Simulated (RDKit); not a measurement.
**NH3 (ammonia): levels of theory compared**

Wanted: a comparison of 3 runs (MMFF94, UFF, extended Hückel) of NH3 (ammonia). The job is set up through a Python script.

Program for the calculation: RDKit 2026.09.1.

1 further run of the same task is left out (set aside as unsound or not needed).

## 1. Starting point

NH3: 4 atoms, total charge 0, spin state singlet. SMILES: `N`. Geometry: relaxed at GFN2-xTB.

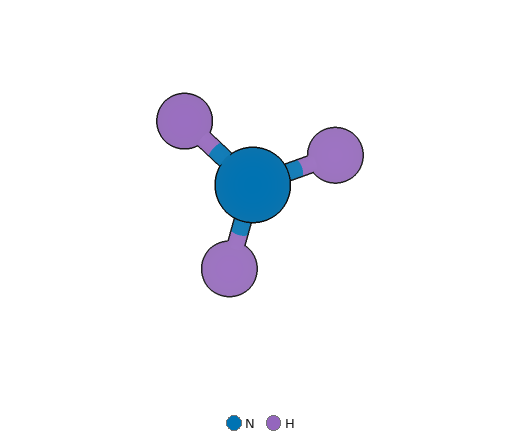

Viewed from a chosen angle; nitrogen blue, hydrogen purple.

## 2. The energy at MMFF94 (run 1)

mol.xyz reads:

```xyz
4

N     -0.068160     0.242830     0.108060
H      0.491930    -0.300470     0.753380
H     -0.891960    -0.300620    -0.118350
H      0.468190     0.358250    -0.743090
```

run.py reads:

```python
# MMFF94 energy with RDKit
import json
import numpy as np
from rdkit import Chem
from rdkit.Chem import AllChem
from rdkit.Chem import rdDetermineBonds

m = Chem.MolFromXYZFile("mol.xyz")
rdDetermineBonds.DetermineBonds(m, charge=0)
print("perceived SMILES:", Chem.MolToSmiles(Chem.RemoveHs(m)))
symbols = [a.GetSymbol() for a in m.GetAtoms()]
start = m.GetConformer().GetPositions().copy()

props = AllChem.MMFFGetMoleculeProperties(m, mmffVariant="MMFF94")
ff = AllChem.MMFFGetMoleculeForceField(m, props)
e = ff.CalcEnergy()
g = np.array(ff.CalcGrad()).reshape(-1, 3)
print(f"MMFF94 energy {e:.5f} kcal/mol, gradient norm {np.linalg.norm(g):.4f} kcal/mol/angstrom")
print("atom  type  charge   gradient")
for i, a in enumerate(symbols):
    print(f"{a:<2}{i + 1:<3} {props.GetMMFFAtomType(i):4d} {props.GetMMFFPartialCharge(i):8.4f}  " + " ".join(f"{c:9.4f}" for c in g[i]))
names = ["Bond", "Angle", "StretchBend", "Oop", "Torsion", "VdW", "Ele"]
terms = []
for name in names:
    for other in names:
        getattr(props, f"SetMMFF{other}Term")(other == name)
    terms.append(AllChem.MMFFGetMoleculeForceField(m, props).CalcEnergy())
    print(f"{name:<12} {terms[-1]:11.5f} kcal/mol")
json.dump(dict(symbols=symbols, start=start.tolist(), energy=e, gradient=g.tolist(), charges_other=[props.GetMMFFPartialCharge(i) for i in range(len(symbols))], atom_types=[str(props.GetMMFFAtomType(i)) for i in range(len(symbols))], energy_term_names=names, energy_terms=terms), open("results.json", "w"))
```

Command:

```
$ python run.py
```

The log of the run:

```text
perceived SMILES: N
MMFF94 energy 0.14015 kcal/mol, gradient norm 14.1570 kcal/mol/angstrom
atom  type  charge   gradient
N 1      8  -1.0800     2.6805   -9.9517   -4.3384
H 2     23   0.3600    -2.5561    4.1039   -1.3582
H 3     23   0.3600     2.3402    4.1190    1.7471
H 4     23   0.3600    -2.4645    1.7288    3.9494
Bond             0.05834 kcal/mol
Angle            0.11323 kcal/mol
StretchBend     -0.03142 kcal/mol
Oop              0.00000 kcal/mol
Torsion          0.00000 kcal/mol
VdW              0.00000 kcal/mol
Ele              0.00000 kcal/mol
```

Wall time 0.18 s (1 thread of AMD EPYC 9R45 (Zen 5), shared host).

## 3. A single-point energy at UFF (run 2)

mol.xyz is that of step 2.

run.py reads:

```python
import json
import numpy as np
from rdkit import Chem
from rdkit.Chem import AllChem
from rdkit.Chem import rdDetermineBonds

m = Chem.MolFromXYZFile("mol.xyz")
rdDetermineBonds.DetermineBonds(m, charge=0)
print("perceived SMILES:", Chem.MolToSmiles(Chem.RemoveHs(m)))
symbols = [a.GetSymbol() for a in m.GetAtoms()]
start = m.GetConformer().GetPositions().copy()

ff = AllChem.UFFGetMoleculeForceField(m)
e = ff.CalcEnergy()
g = np.array(ff.CalcGrad()).reshape(-1, 3)
print(f"UFF energy {e:.5f} kcal/mol, gradient norm {np.linalg.norm(g):.4f} kcal/mol/angstrom")
json.dump(dict(symbols=symbols, start=start.tolist(), energy=e, gradient=g.tolist()), open("results.json", "w"))
```

Command:

```
$ python run.py
```

The log of the run:

```text
perceived SMILES: N
UFF energy 1.64964 kcal/mol, gradient norm 71.4990 kcal/mol/angstrom
```

It took 0.18 s on 1 thread of AMD EPYC 9R45 (Zen 5), shared host.

## 4. Energy and one-electron properties at extended Hückel (run 3)

mol.xyz is that of step 3.

run.py reads:

```python
# eht eht with RDKit
import json
import numpy as np
from rdkit import Chem
from rdkit.Chem import AllChem
from rdkit.Chem import rdDetermineBonds
from rdkit.Chem import rdEHTTools

mol = Chem.MolFromXYZFile("mol.xyz")
symbols = [a.GetSymbol() for a in mol.GetAtoms()]
start = mol.GetConformer().GetPositions().copy()

ok, res = rdEHTTools.RunMol(mol, keepOverlapAndHamiltonianMatrices=True)
if not ok:
    raise RuntimeError("the extended Hueckel run failed")
eps = np.array(res.GetOrbitalEnergies())
nel = res.numElectrons
homo = (nel + 1) // 2 - 1
print(f"{res.numOrbitals} orbitals, {nel} valence electrons, sum of one-electron energies {res.totalEnergy:.4f} eV")
for i in range(max(0, homo - 8), min(len(eps), homo + 6)):
    print(f"{i + 1:4d} {eps[i]:10.4f} eV", "(HOMO)" if i == homo else "(LUMO)" if i == homo + 1 else "")
q = np.array(res.GetAtomicCharges())
print("Mulliken charges:", " ".join(f"{a}{i + 1}={c:+.3f}" for i, (a, c) in enumerate(zip(symbols, q))))
op = res.GetReducedOverlapPopulationMatrix()
pairs = [(k, i, op[i * (i + 1) // 2 + k]) for i in range(len(symbols)) for k in range(i) if abs(op[i * (i + 1) // 2 + k]) > 0.1]
print("reduced overlap populations above 0.1")
for k, i, p in pairs:
    print(f"  {symbols[k]}{k + 1}-{symbols[i]}{i + 1} {p:7.3f}")
json.dump(dict(symbols=symbols, start=start.tolist(), energy=res.totalEnergy * 23.060548, homo=eps[homo], lumo=eps[homo + 1] if homo + 1 < len(eps) else None, orbital_energies=eps.round(4).tolist(), charges_mulliken=q.tolist(), bond_orders=[[k + 1, i + 1, round(p, 4)] for k, i, p in pairs], nel=nel), open("results.json", "w"))
```

Command:

```
$ python run.py
```

The log of the run:

```text
7 orbitals, 8 valence electrons, sum of one-electron energies -150.4869 eV
   1   -28.5889 eV
   2   -16.4801 eV
   3   -16.4790 eV
   4   -13.6955 eV (HOMO)
   5     2.2300 eV (LUMO)
   6     2.2370 eV
   7    24.2962 eV
Mulliken charges: N1=-0.700 H2=+0.233 H3=+0.233 H4=+0.233
reduced overlap populations above 0.1
  N1-H2   0.720
  N1-H3   0.720
  N1-H4   0.720
```

Run time: 0.16 s. Hardware: 1 thread of AMD EPYC 9R45 (Zen 5), shared host.

Atomic charges (e):

```tsv
atom	Mulliken
N1	-0.700
H2	+0.233
H3	+0.233
H4	+0.233
```

## 5. Overview of the runs

```tsv
run	level	task	energy (Eh)	largest force (eV/Å)	wall time
1	MMFF94	energy	0.000223	0.485	0.18 s
2	UFF	energy	0.002629	1.795	0.18 s
3	extended Hückel	properties	-5.530292	–	0.16 s
```

## 6. Summary of results

```
                      quantity        value
run 3: sum of orbital energies  -5.53029 Eh
            run 3: HOMO energy    -13.70 eV
            run 3: LUMO energy      2.23 eV
          run 3: HOMO–LUMO gap     15.93 eV
```

Force-field and semi-empirical energies have zeros of their own, so their totals don't compare. All runs together took 0.52 s, the longest 0.18 s.
